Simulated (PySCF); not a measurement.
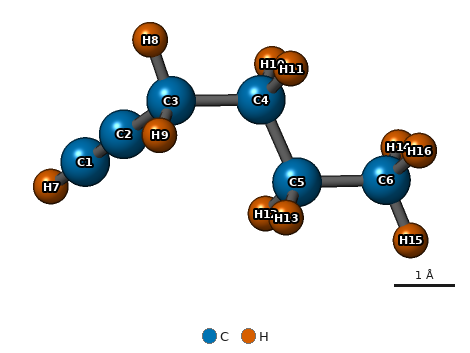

The structure (ball-and-stick view, seen at a tilt; atoms are numbered from 1 in the order of the input). Bond lengths as drawn: C–C 1.21 to 1.53 Å and C–H 1.07 to 1.10 Å.

# Excited-state calculation of C6H10

- system: C6H10, SMILES C#CCCCC
- method: TDDFT CAM-B3LYP/def2-SVPD, vertical, IEF-PCM chloroform (non-equilibrium linear response), core orbitals frozen in the response (PySCF 2.14.0)

The geometry comes from this level: PBE0-D3(BJ)/def2-SVP.

## What the program printed
```
coarse grid: 12720 points
cycle   1  E = -234.2103105622  dE =  5.483e-01  |g| = 3.132e-01  |ddm| = 8.532e+00
cycle   2  E = -234.2267402038  dE = -1.643e-02  |g| = 2.177e-01  |ddm| = 1.537e+00
cycle   3  E = -234.2387229808  dE = -1.198e-02  |g| = 4.342e-02  |ddm| = 5.069e-01
cycle   4  E = -234.2390112606  dE = -2.883e-04  |g| = 2.936e-02  |ddm| = 1.345e-01
cycle   5  E = -234.2392196700  dE = -2.084e-04  |g| = 5.460e-03  |ddm| = 7.232e-02
cycle   6  E = -234.2392266602  dE = -6.990e-06  |g| = 1.176e-03  |ddm| = 1.326e-02
final grid: 120968 points
cycle   7  E = -234.2915551661  dE = -3.227e-05  |g| = 3.320e-03  |ddm| = 8.168e-02
cycle   8  E = -234.2915554929  dE = -3.268e-07  |g| = 3.205e-03  |ddm| = 1.079e-02
cycle   9  E = -234.2915580865  dE = -2.594e-06  |g| = 5.412e-04  |ddm| = 4.523e-03
cycle  10  E = -234.2915581463  dE = -5.973e-08  |g| = 2.128e-04  |ddm| = 1.271e-03
cycle  11  E = -234.2915581574  dE = -1.112e-08  |g| = 3.135e-05  |ddm| = 3.852e-04
cycle  12  E = -234.2915581577  dE = -2.726e-10  |g| = 5.407e-06  |ddm| = 7.214e-05
```

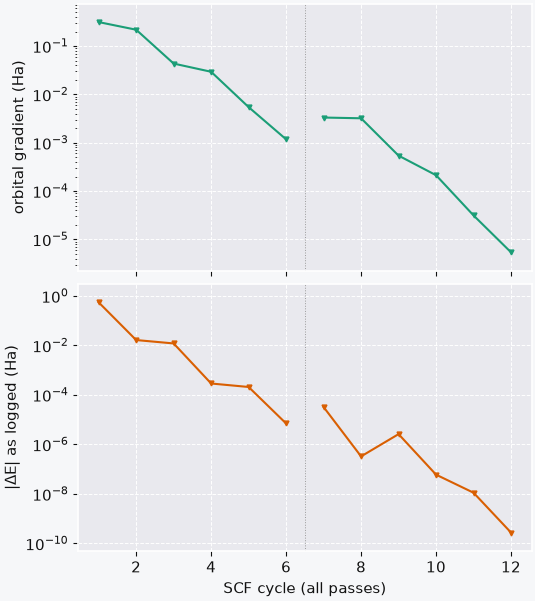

Convergence of the self-consistent field: orbital gradient and size of the energy change against the SCF cycle. The dotted line marks the change from a coarse to the final integration grid. The first 6 cycles use a coarse grid, the final grid takes over at cycle 7, and the field converges after 12 cycles in all.

```
converged SCF energy = -234.2915581577

Static polarisability (au): isotropic 87.776, principal 75.070 82.947 105.311

Singlet excitations
state   eV       nm        f      main configurations
  1   6.5450    189.4   0.00007   H->L+5 0.21, H->L+2 0.17, H->L 0.12
  2   6.8001    182.3   0.00338   H->L+3 0.30, H-1->L+2 0.20, H-1->L+5 0.12
  3   6.8191    181.8   0.00083   H-1->L+3 0.42, H->L+2 0.12, H-1->L+4 0.12
  4   7.5065    165.2   0.04232   H->L 0.56, H->L+1 0.21, H->L+2 0.12
  5   7.5852    163.5   0.07353   H-1->L 0.60, H-1->L+1 0.20, H-1->L+2 0.09
  6   8.4993    145.9   0.08379   H->L+2 0.38, H->L+5 0.38
  7   8.5655    144.7   0.09899   H-1->L+2 0.32, H-1->L+5 0.30, H->L+5 0.09
  8   8.7364    141.9   0.01935   H->L+1 0.40, H-2->L 0.13, H->L 0.09
```

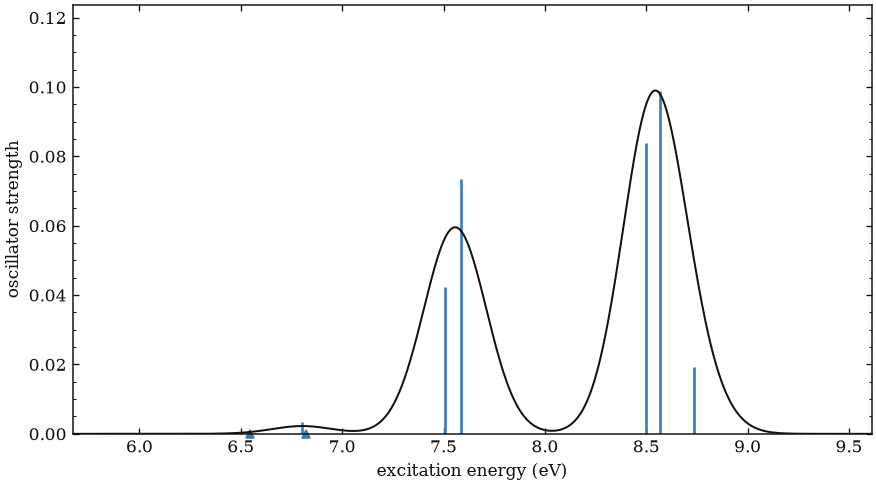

Computed excitations as sticks (degenerate states added up, dark ones marked on the axis), with a Gaussian envelope of 0.35 eV full width at half maximum, scaled to the tallest. Of the 8 states the lowest lies at 6.54 eV (f = 0.000); the strongest line is at 8.57 eV, or 145 nm (f = 0.099).

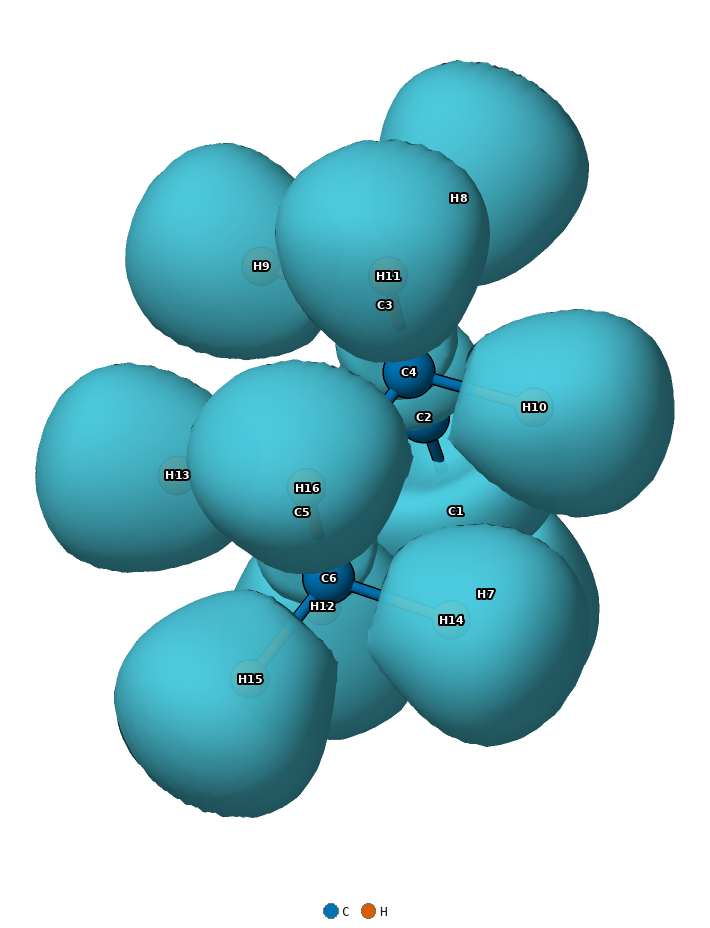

Isosurface of the electron localisation function at 0.75 (cyan), seen at an oblique angle. Core shells and regions of very low density are left out. The ELF exceeds this value in five regions between bonded C–C atoms (shared pairs) and ten regions around hydrogen nuclei. Along the contacts the grid gives the following. C–C (1.21 Å): the ELF peaks at about 0.80 between the atoms (a double or triple bond).

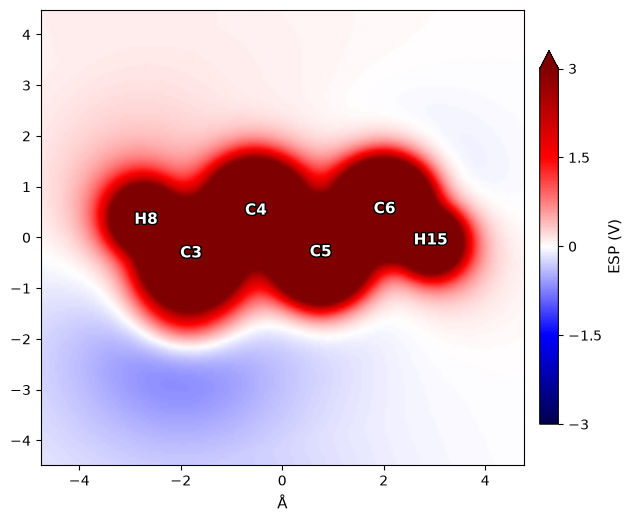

Electrostatic potential on the plane of atoms C4, C3 and H8. The section cuts through C and H sites.

This output came from the following input.

## The input
```
{"job": {"xc": "CAM-B3LYP", "basis": "def2-SVPD", "nstates": 8, "ntriplets": 0, "solvent": "chloroform", "kind": "uv"}, "charge": 0, "multiplicity": 1}
C      2.841400    -1.028407    -0.776622
C      2.169087    -0.111368    -0.358446
C      1.344313     0.976870     0.153656
C     -0.023697     0.523709     0.672996
C     -0.915329    -0.088692    -0.397264
C     -2.262728    -0.545407     0.137830
H      3.443429    -1.836498    -1.148199
H      1.897220     1.489548     0.958840
H      1.207732     1.725960    -0.646416
H      0.125555    -0.202073     1.490861
H     -0.528046     1.396599     1.122015
H     -0.386941    -0.939941    -0.859349
H     -1.065104     0.647942    -1.206915
H     -2.142009    -1.311058     0.921268
H     -2.887144    -0.980497    -0.657052
H     -2.825333     0.292256     0.581386
```

The first line tells a small driver script what to run in PySCF; the rest is the geometry in Å.

Launched with:
```bash
OMP_NUM_THREADS=1 python <driver script> task.json out
```

## Summary

| quantity | value |
| --- | --- |
| outcome | converged |
| total energy | −234.291558 hartree |
| HOMO | −9.08 eV |
| LUMO | 1.44 eV |
| dipole moment | 0.97 D |
| mean polarisability | 87.78 a.u. |
| lowest excitation | 6.54 eV |
| hardware | 1 CPU thread, shared host |
| wall time | 33 s |
| peak memory | 1 GiB |

Hardware: one thread of Arm Neoverse V1. The machine was shared with other jobs.
